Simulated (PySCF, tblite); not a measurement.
# C₃H₁₃PSi, a complex of two parts: infrared bands, NMR shifts, interaction energy, core binding energies and electronic excitations

Wanted: the infrared bands, NMR shifts, interaction energy, core binding energies and electronic excitations for `C[SiH](C)C` with `P`.

Programs: tblite 0.8.0 and PySCF 2.14.0. All values are calculated, for the isolated system unless a continuum is named. Atoms count from 0, parts from 1.

## 1. The system as given

18 atoms, charge 0, multiplicity 1; geometry: rigid parts in contact. Parts: 1 = atoms 0–13, `C[SiH](C)C`, charge 0; 2 = atoms 14–17, `P`, charge 0.

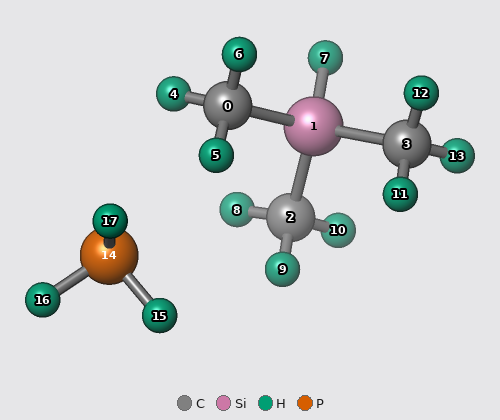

The starting geometry (carbon grey, silicon pink, hydrogen teal, phosphorus orange), atoms numbered.

## 2. Search for minima with GFN2-xTB

The job: settings as JSON, then the geometry in Å.

```
{"job": {"kind": "dock", "xc": "GFN2-xTB", "basis": "xTB"}, "charge": 0, "multiplicity": 1, "parts": [{"atoms": "0-13", "charge": 0, "multiplicity": 1}, {"atoms": "14-17", "charge": 0, "multiplicity": 1}]}
C     -1.789262    -0.101980    -0.142051
Si     0.008213     0.518750    -0.061086
C      1.025039    -0.297263    -1.447898
C      0.759438     0.067120     1.628602
H     -2.255210     0.159320    -1.087342
H     -1.842985    -1.182384    -0.039681
H     -2.392210     0.331111     0.650469
H      0.029464     1.983888    -0.232734
H      0.612236    -0.070193    -2.426229
H      1.044254    -1.378728    -1.343954
H      2.054093     0.049264    -1.439305
H      0.763879    -1.007532     1.788849
H      0.197434     0.515645     2.442244
H      1.785616     0.412982     1.710116
P     -2.136860    -2.806149    -1.921987
H     -1.231810    -3.679491    -1.337669
H     -2.714129    -3.819391    -2.672616
H     -3.049135    -2.974590    -0.891232
```

Method: GFN2-xTB search for minima from random contacts, gas phase.

On the command line:

```console
OMP_NUM_THREADS=1 python cluster_run.py task.json out
```

One launch serves the whole session: the jobs run in the order shown.

Standard output:

```text
step      E/eV     max force
  0    -469.71007    0.208
  1    -469.71154    0.148
  2    -469.71483    0.166
  3    -469.71779    0.177
  4    -469.72269    0.216
  5    -469.72659    0.163
  6    -469.72955    0.143
  7    -469.73212    0.167
  8    -469.73565    0.216
  9    -469.73953    0.198
 10    -469.74261    0.138
 11    -469.74490    0.129
 12    -469.74724    0.122
 13    -469.74984    0.156
 14    -469.75200    0.141
 15    -469.75306    0.085
 16    -469.75346    0.044
 17    -469.75375    0.053
 18    -469.75404    0.050
 19    -469.75425    0.039
 20    -469.75440    0.044
 21    -469.75457    0.046
 22    -469.75484    0.051
 23    -469.75523    0.075
 24    -469.75570    0.072
 25    -469.75616    0.043
 26    -469.75662    0.043
 27    -469.75712    0.047
 28    -469.75758    0.052
 29    -469.75786    0.033
 30    -469.75798    0.020
 31    -469.75804    0.021
 32    -469.75811    0.023
 33    -469.75819    0.021
 34    -469.75827    0.019
 35    -469.75833    0.024
 36    -469.75839    0.025
 37    -469.75846    0.024
 38    -469.75857    0.025
 39    -469.75874    0.032
 40    -469.75897    0.043
 41    -469.75922    0.047
 42    -469.75940    0.038
 43    -469.75952    0.032
 44    -469.75964    0.031
 45    -469.75982    0.052
 46    -469.76009    0.060
 47    -469.76034    0.044
 48    -469.76050    0.025
 49    -469.76059    0.025
 50    -469.76068    0.026
 51    -469.76080    0.028
 52    -469.76093    0.029
 53    -469.76106    0.028
 54    -469.76120    0.034
 55    -469.76137    0.043
 56    -469.76158    0.041
 57    -469.76177    0.031
 58    -469.76189    0.022
 59    -469.76197    0.023
 60    -469.76208    0.024
 61    -469.76224    0.032
 62    -469.76244    0.033
 63    -469.76269    0.050
 64    -469.76300    0.062
 65    -469.76349    0.064
 66    -469.76426    0.056
 67    -469.76461    0.049
 68    -469.76495    0.044
 69    -469.76502    0.066
 70    -469.76532    0.033
 71    -469.76548    0.038
 72    -469.76574    0.049
 73    -469.76585    0.042
 74    -469.76594    0.028
 75    -469.76599    0.022
 76    -469.76603    0.021
 77    -469.76607    0.021
 78    -469.76611    0.018
 79    -469.76615    0.017
 80    -469.76620    0.034
 81    -469.76627    0.052
 82    -469.76641    0.071
 83    -469.76667    0.082
 84    -469.76706    0.071
 85    -469.76759    0.060
 86    -469.76818    0.059
 87    -469.76872    0.067
 88    -469.76912    0.072
 89    -469.76936    0.047
 90    -469.76948    0.028
 91    -469.76957    0.034
 92    -469.76963    0.024
 93    -469.76968    0.015
 94    -469.76970    0.009

distinct minima (kcal/mol above the one taken): 0.00 0.33 1.04
by PBE0-D3(BJ)/def2-SVP single points: 0.00 0.22 0.43
binding energy -2.174 kcal/mol
```

The steps of the relaxation:

```
step  energy from step 0 (eV)  largest force (eV/Å)
   0                   0.0000                0.2078
   3                  -0.0077                0.1765
   6                  -0.0195                0.1431
   9                  -0.0295                0.1983
  12                  -0.0372                0.1215
  15                  -0.0430                0.0854
  18                  -0.0440                0.0504
  21                  -0.0445                0.0460
  24                  -0.0456                0.0721
  27                  -0.0471                0.0468
  30                  -0.0479                0.0206
  33                  -0.0481                0.0204
  36                  -0.0483                0.0254
  39                  -0.0487                0.0319
  42                  -0.0493                0.0383
  45                  -0.0498                0.0527
  48                  -0.0504                0.0246
  51                  -0.0507                0.0289
  54                  -0.0511                0.0339
  57                  -0.0517                0.0313
  60                  -0.0520                0.0248
  63                  -0.0526                0.0506
  66                  -0.0542                0.0562
  69                  -0.0550                0.0663
  72                  -0.0557                0.0488
  75                  -0.0559                0.0226
  78                  -0.0560                0.0185
  81                  -0.0562                0.0520
  84                  -0.0570                0.0710
  87                  -0.0587                0.0673
  90                  -0.0594                0.0274
  93                  -0.0596                0.0152
  94                  -0.0596                0.0095
```

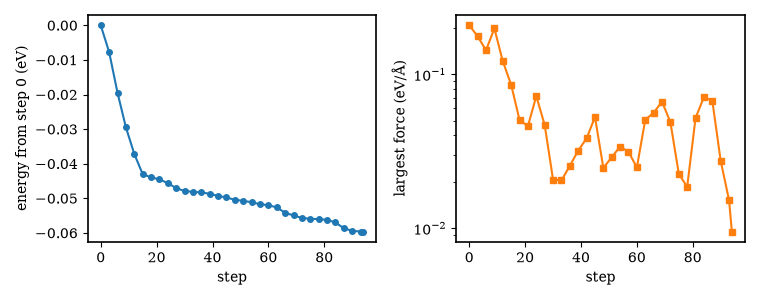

Energy and force, step by step.

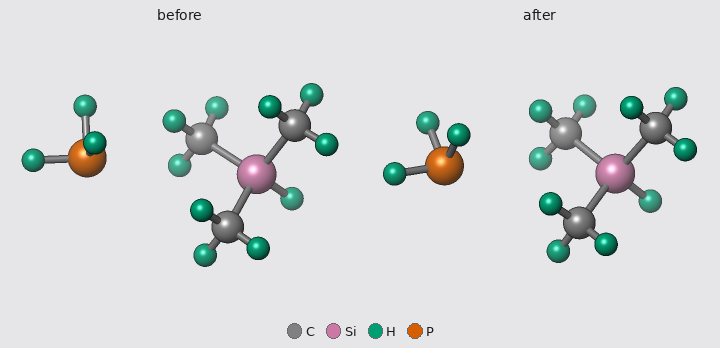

The geometry before (left) and after (right).

Close pairs (by a distance rule), those that changed most:

```
   bond  before (Å)  after (Å)  change (Å)
P14–H15       1.387      1.389      +0.003
 Si1–C2       1.903      1.902      -0.002
  C0–H5       1.087      1.088      +0.001
P14–H16       1.387      1.388      +0.001
P14–H17       1.387      1.388      +0.001
 Si1–C3       1.904      1.905      +0.001
  C2–H9       1.087      1.087      +0.001
 C0–Si1       1.903      1.903      -0.001
```

Contacts between the parts in the structure taken on (a selection, picked against the atoms' radii; other short pairs can be missing):

```
   atoms  distance (Å)  kind (by distance and angle)  angle (°)
C0···P14          3.56     at van der Waals distance          –
```

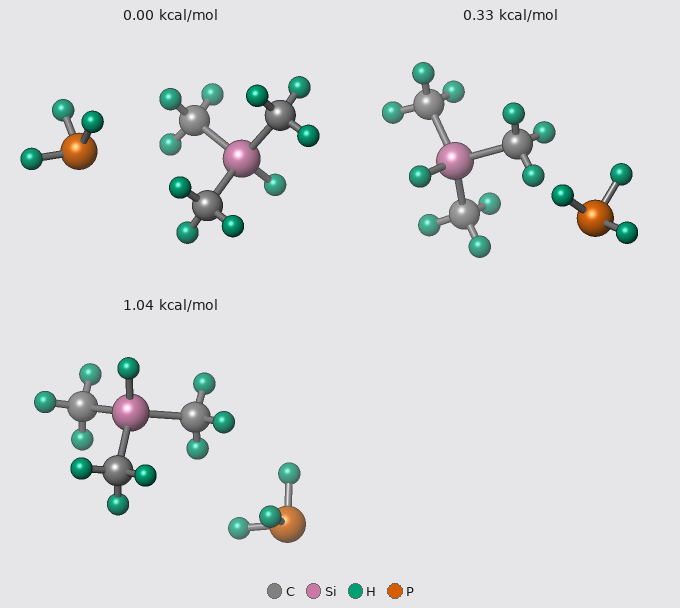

The minima found from 4 starts, with xTB energies counted from the lowest.

## 3. Harmonic vibrations: GFN2-xTB

The job: settings as JSON, then the geometry in Å.

```
{"job": {"kind": "ir", "xc": "GFN2-xTB", "basis": "xTB"}, "charge": 0, "multiplicity": 1, "parts": [{"atoms": "0-13", "charge": 0, "multiplicity": 1}, {"atoms": "14-17", "charge": 0, "multiplicity": 1}]}
C     -1.829488     0.005002     0.041408
Si    -0.000688     0.524108    -0.039737
C      0.858577    -0.415807    -1.452225
C      0.846449     0.114066     1.616194
H     -2.327530     0.177111    -0.908423
H     -1.926301    -1.054277     0.270378
H     -2.371851     0.557306     0.803306
H      0.088013     1.977867    -0.277561
H      0.443741    -0.137257    -2.416118
H      0.731376    -1.490490    -1.346468
H      1.924634    -0.210966    -1.480167
H      0.825996    -0.952714     1.822026
H      0.357511     0.616052     2.445926
H      1.886817     0.425180     1.613520
P     -1.962398    -2.849685    -2.087461
H     -1.318195    -3.582157    -1.097979
H     -2.162941    -3.984098    -2.862219
H     -3.195656    -2.998862    -1.467904
```

Method: GFN2-xTB harmonic vibrations, gas phase.

Standard output:

```text
mode    cm-1     km/mol
  1     -18.2      0.15
  2      46.9      0.08
  3      61.9      1.96
  4      66.5      8.63
  5      92.6      9.77
  6     103.8      3.84
  7     109.1      1.33
  8     118.1      0.22
  9     139.1      3.94
 10     178.1      1.96
 11     183.4      3.29
 12     217.4      9.04
 13     617.3     66.78
 14     621.4     75.17
 15     654.9     11.09
 16     745.3     11.12
 17     747.8      7.34
 18     780.4      0.02
 19     802.2      5.65
 20     804.5      3.91
 21     856.0    175.78
 22     864.6    252.45
 23     866.2    282.75
 24    1137.6     12.78
 25    1157.7      3.55
 26    1159.6      5.82
 27    1371.7     10.41
 28    1374.2     12.33
 29    1377.1      4.37
 30    1479.7      0.23
 31    1484.3      0.77
 32    1485.4      0.07
 33    1488.5      0.23
 34    1491.2      0.09
 35    1496.1      0.48
 36    2151.2    376.25
 37    2269.6     74.18
 38    2374.5    154.15
 39    2380.9    133.01
 40    3012.7     32.91
 41    3023.7     35.14
 42    3033.5     59.65
 43    3037.2     11.53
 44    3038.8      7.82
 45    3040.0     26.15
 46    3042.2     22.68
 47    3045.2     60.72
 48    3047.5     51.64
```

The strongest bands and the atoms that carry them:

```
cm⁻¹  km/mol                                  atoms
 856   175.8             H5 16 %, H11 15 %, H9 15 %
 865   252.4  Si1 23 %, H12 15 %, H13 12 %, H6 11 %
 866   282.8   Si1 22 %, H8 15 %, H4 15 %, H10 11 %
2151   376.2                                H7 97 %
2374   154.2           H15 58 %, H16 28 %, H17 11 %
2381   133.0                     H17 56 %, H16 40 %
```

Strongest bands of the parts alone (cm⁻¹, km/mol): part 1: 866 (278), 866 (278), 2156 (369); part 2: 2283 (75), 2392 (128), 2392 (128).

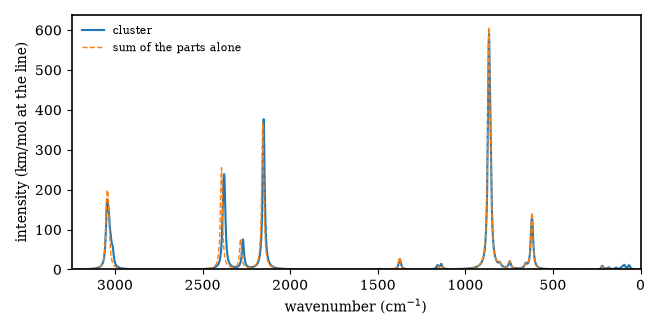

Infrared spectrum, unscaled, lines 14 cm⁻¹ wide, with the parts alone dashed.

On forming the cluster at 298.15 K and 1 atm (harmonic, kcal/mol): zero-point energy +0.43, all enthalpy terms beyond the electronic energy +0.49, −TΔS +8.02. 1 imaginary mode is left out of these sums, so they are rough.

## 4. Nuclear shieldings: PBE0/pcSseg-1

Same as in step 3 but for these lines:

```diff
@@ -1,2 +1,2 @@
-{"job": {"kind": "ir", "xc": "GFN2-xTB", "basis": "xTB"}, "charge": 0, "multiplicity": 1, "parts": [{"atoms": "0-13", "charge": 0, "multiplicity": 1}, {"atoms": "14-17", "charge": 0, "multiplicity": 1}]}
+{"job": {"kind": "nmr", "xc": "PBE0", "basis": "pcSseg-1"}, "charge": 0, "multiplicity": 1, "parts": [{"atoms": "0-13", "charge": 0, "multiplicity": 1}, {"atoms": "14-17", "charge": 0, "multiplicity": 1}]}
 C     -1.829488     0.005002     0.041408
```

Method: GIAO PBE0/pcSseg-1 NMR shielding, non-relativistic, gas phase.

Standard output:

```text
coarse grid: 14568 points
cycle   1  E = -752.4452181466  dE = -1.704e-01  |g| = 5.097e-01  |ddm| = 3.414e+00
cycle   2  E = -752.4313018317  dE =  1.392e-02  |g| = 5.570e-01  |ddm| = 8.798e-01
cycle   3  E = -752.5126229222  dE = -8.132e-02  |g| = 2.157e-02  |ddm| = 4.686e-01
cycle   4  E = -752.5127455953  dE = -1.227e-04  |g| = 8.486e-03  |ddm| = 4.145e-02
cycle   5  E = -752.5127666615  dE = -2.107e-05  |g| = 1.660e-03  |ddm| = 1.334e-02
cycle   6  E = -752.5127671436  dE = -4.821e-07  |g| = 4.906e-04  |ddm| = 2.024e-03
final grid: 127312 points
cycle   7  E = -752.5416168401  dE = -2.796e-05  |g| = 7.765e-03  |ddm| = 2.346e-02
cycle   8  E = -752.5416128479  dE =  3.992e-06  |g| = 8.749e-03  |ddm| = 1.327e-02
cycle   9  E = -752.5416322900  dE = -1.944e-05  |g| = 2.771e-04  |ddm| = 6.841e-03
cycle  10  E = -752.5416323053  dE = -1.531e-08  |g| = 7.946e-05  |ddm| = 4.611e-04
cycle  11  E = -752.5416323068  dE = -1.509e-09  |g| = 1.499e-05  |ddm| = 1.253e-04
cycle  12  E = -752.5416323068  dE = -4.593e-11  |g| = 2.406e-06  |ddm| = 1.980e-05
converged SCF energy = -752.5416323068

GIAO shielding tensors (ppm)
atom      isotropic    diamagn.    paramagn.     s11        s22        s33       span
  0 C      186.436     255.070     -68.634    183.176    187.467    188.666      5.490
  1 Si     369.595     881.171    -511.576    340.397    382.948    385.439     45.043
  2 C      186.964     254.364     -67.400    183.436    188.168    189.290      5.854
  3 C      188.915     254.449     -65.534    184.962    187.994    193.789      8.827
  4 H       31.428      31.831      -0.404     27.488     29.245     37.550     10.062
  5 H       32.064      34.303      -2.240     28.253     29.823     38.115      9.862
  6 H       31.587      31.551       0.036     26.831     28.807     39.123     12.293
  7 H       27.249      30.294      -3.044     24.449     24.792     32.507      8.059
  8 H       31.381      31.008       0.373     27.388     28.766     37.989     10.601
  9 H       31.487      32.953      -1.466     27.240     29.413     37.808     10.567
 10 H       31.638      31.398       0.240     26.872     28.900     39.140     12.268
 11 H       31.771      32.635      -0.864     27.499     30.100     37.715     10.216
 12 H       31.638      31.240       0.398     27.005     28.844     39.066     12.061
 13 H       31.625      31.240       0.385     27.009     28.704     39.162     12.153
 14 P      605.488     966.559    -361.071    561.812    624.564    630.090     68.278
 15 H       30.337      30.455      -0.118     25.906     28.251     36.853     10.947
 16 H       30.170      27.752       2.418     25.150     26.066     39.294     14.144
 17 H       30.248      28.992       1.256     25.267     27.848     37.631     12.364

== part 1 alone, relaxed ==
coarse grid: 11088 points
cycle   1  E = -409.4675748801  dE = -5.109e-02  |g| = 5.025e-01  |ddm| = 3.056e+00
cycle   2  E = -409.4531055154  dE =  1.447e-02  |g| = 5.513e-01  |ddm| = 8.188e-01
cycle   3  E = -409.5323307757  dE = -7.923e-02  |g| = 1.669e-02  |ddm| = 4.484e-01
cycle   4  E = -409.5324114220  dE = -8.065e-05  |g| = 6.660e-03  |ddm| = 3.311e-02
cycle   5  E = -409.5324241135  dE = -1.269e-05  |g| = 6.876e-04  |ddm| = 9.182e-03
cycle   6  E = -409.5324242681  dE = -1.546e-07  |g| = 2.102e-04  |ddm| = 1.269e-03
final grid: 99272 points
cycle   7  E = -409.5555912255  dE = -2.035e-05  |g| = 7.544e-03  |ddm| = 1.714e-02
cycle   8  E = -409.5555872348  dE =  3.991e-06  |g| = 8.538e-03  |ddm| = 1.228e-02
cycle   9  E = -409.5556057395  dE = -1.850e-05  |g| = 1.869e-04  |ddm| = 6.460e-03
cycle  10  E = -409.5556057450  dE = -5.431e-09  |g| = 4.469e-05  |ddm| = 2.365e-04
cycle  11  E = -409.5556057455  dE = -5.110e-10  |g| = 1.110e-05  |ddm| = 7.325e-05
converged SCF energy = -409.5556057455

GIAO shielding tensors (ppm)
atom      isotropic    diamagn.    paramagn.     s11        s22        s33       span
  0 C      189.152     253.913     -64.762    185.362    188.424    193.668      8.306
  1 Si     369.613     880.521    -510.908    340.090    384.327    384.423     44.333
  2 C      189.174     253.905     -64.731    185.648    188.228    193.645      7.997
  3 C      189.161     253.908     -64.748    185.447    188.354    193.682      8.235
  4 H       31.615      30.792       0.824     27.056     28.810     38.980     11.924
  5 H       31.724      31.933      -0.209     27.760     29.426     37.987     10.226
  6 H       31.622      30.826       0.796     27.033     28.877     38.955     11.922
  7 H       27.264      29.921      -2.657     24.759     24.777     32.256      7.497
  8 H       31.617      30.814       0.804     27.035     28.863     38.954     11.920
  9 H       31.727      31.927      -0.200     27.758     29.427     37.997     10.240
 10 H       31.612      30.788       0.824     27.052     28.813     38.971     11.919
 11 H       31.726      31.932      -0.206     27.761     29.424     37.991     10.230
 12 H       31.621      30.813       0.808     27.044     28.852     38.967     11.924
 13 H       31.611      30.794       0.818     27.042     28.828     38.964     11.922

== part 2 alone, relaxed ==
coarse grid: 3488 points
cycle   1  E = -342.9782052978  dE = -1.405e-01  |g| = 8.298e-02  |ddm| = 1.511e+00
cycle   2  E = -342.9796381004  dE = -1.433e-03  |g| = 5.646e-02  |ddm| = 2.595e-01
cycle   3  E = -342.9807125186  dE = -1.074e-03  |g| = 1.189e-02  |ddm| = 1.024e-01
cycle   4  E = -342.9807271695  dE = -1.465e-05  |g| = 9.410e-04  |ddm| = 1.126e-02
cycle   5  E = -342.9807273463  dE = -1.767e-07  |g| = 6.701e-05  |ddm| = 1.385e-03
final grid: 28048 points
cycle   6  E = -342.9868005122  dE = -4.835e-06  |g| = 1.319e-03  |ddm| = 1.059e-02
cycle   7  E = -342.9868006929  dE = -1.807e-07  |g| = 1.099e-03  |ddm| = 3.482e-03
cycle   8  E = -342.9868009706  dE = -2.777e-07  |g| = 2.960e-05  |ddm| = 1.507e-03
cycle   9  E = -342.9868009709  dE = -2.740e-10  |g| = 8.631e-06  |ddm| = 5.734e-05
converged SCF energy = -342.9868009709

GIAO shielding tensors (ppm)
atom      isotropic    diamagn.    paramagn.     s11        s22        s33       span
  0 P      611.396     966.091    -354.695    562.877    635.641    635.669     72.792
  1 H       30.250      30.036       0.215     25.794     26.718     38.240     12.445
  2 H       30.250      30.035       0.215     25.794     26.717     38.239     12.445
  3 H       30.252      30.037       0.214     25.795     26.718     38.242     12.447
```

Wall time 30 s (1 thread of Intel Xeon Platinum 8559C, shared host); peak memory 0.69 GiB.

The references, computed at this level on geometries of the same kind, shield at (ppm): 1H TMS 31.72, 13C TMS 186.9, 29Si TMS 349.2, 31P H3PO4 318.4. Their shielding less the atom's gives the shift. The references are single molecules in the gas phase, so shifts against H2O, NH3, PH3, H3PO4 or CFCl3 are not on the usual liquid scales and can be off by tens of ppm.

```
atoms                          environment  σ (ppm)  δ (ppm)
   C0             carbon bonded to Si, 3 H    186.4      0.5
   C2             carbon bonded to Si, 3 H    187.0      0.0
   C3             carbon bonded to Si, 3 H    188.9     -2.0
   H7  hydrogen on a silicon bonded to 3 C    27.25     4.47
  H16             hydrogen on a phosphorus    30.17     1.55
  H17             hydrogen on a phosphorus    30.25     1.47
  H15             hydrogen on a phosphorus    30.34     1.38
   H8    hydrogen on a carbon bonded to Si    31.38     0.34
   H4    hydrogen on a carbon bonded to Si    31.43     0.29
   H9    hydrogen on a carbon bonded to Si    31.49     0.23
   H6    hydrogen on a carbon bonded to Si    31.59     0.13
  H13    hydrogen on a carbon bonded to Si    31.62     0.09
  H10    hydrogen on a carbon bonded to Si    31.64     0.08
  H12    hydrogen on a carbon bonded to Si    31.64     0.08
  H11    hydrogen on a carbon bonded to Si    31.77    -0.05
   H5    hydrogen on a carbon bonded to Si    32.06    -0.35
  Si1             silicon bonded to 3 C, H    369.6    -20.4
  P14             phosphorus bonded to 3 H    605.5   -287.1
```

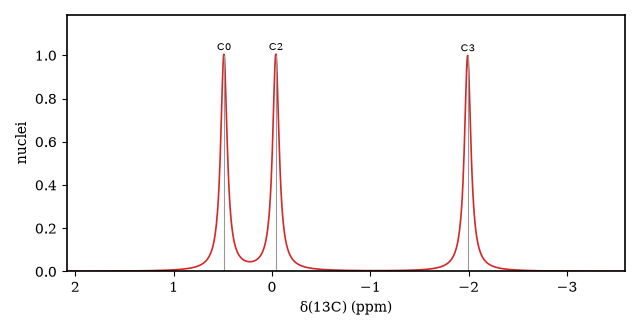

13C lines at the computed shifts, without couplings. Lines are broadened to a width of 0.08 ppm (Lorentzian).

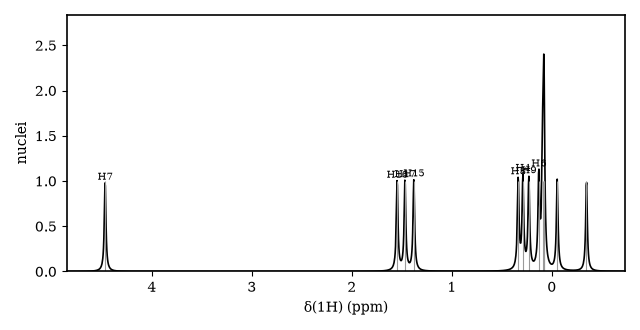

1H lines at the computed shifts, without couplings. Lines are broadened to a width of 0.02 ppm (Lorentzian).

The run also stored atomic charges by several schemes (e):

```
atoms  Mulliken    IAO  Hirshfeld  ESP fit
   C0     -0.62  -0.71      -0.22    -0.78
  Si1      0.75   0.94       0.38     0.97
   C2     -0.61  -0.72      -0.22    -0.79
   C3     -0.62  -0.72      -0.22    -0.80
  P14     -0.12   0.02       0.07    -0.19
```

Hirshfeld charges:

C0 -0.22; Si1 0.38; C2 -0.22; C3 -0.22; H4 0.03; H5 0.03; H6 0.04; H7 -0.09; H8 0.04; H9 0.03; H10 0.04; H11 0.04; H12 0.04; H13 0.04; P14 0.07; H15 -0.01; H16 -0.01; H17 -0.01

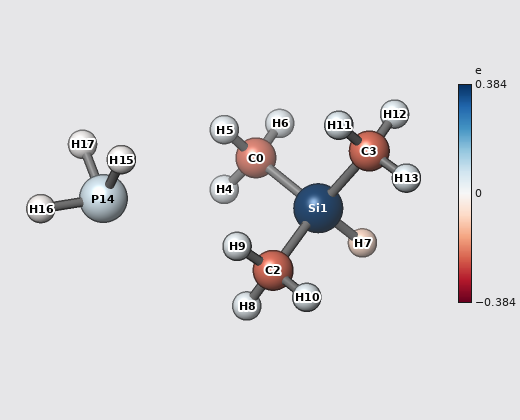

Hirshfeld charges, as colours on the atoms.

Mayer bond orders: C0–Si1 0.95, Si1–C2 0.96, Si1–C3 0.95.

Against the parts alone, each relaxed by itself:

```
atom  σ alone (ppm)  σ in the cluster  shift on binding (ppm)
 P14         611.40            605.49                   +5.91
  C0         189.15            186.44                   +2.72
  C2         189.17            186.96                   +2.21
  C3         189.16            188.92                   +0.25
 H15          30.25             30.34                   -0.09
  H5          31.72             32.06                   -0.34
  H9          31.73             31.49                   +0.24
  H8          31.62             31.38                   +0.24
  H4          31.62             31.43                   +0.19
```

(Continued in part 2 of 3.)
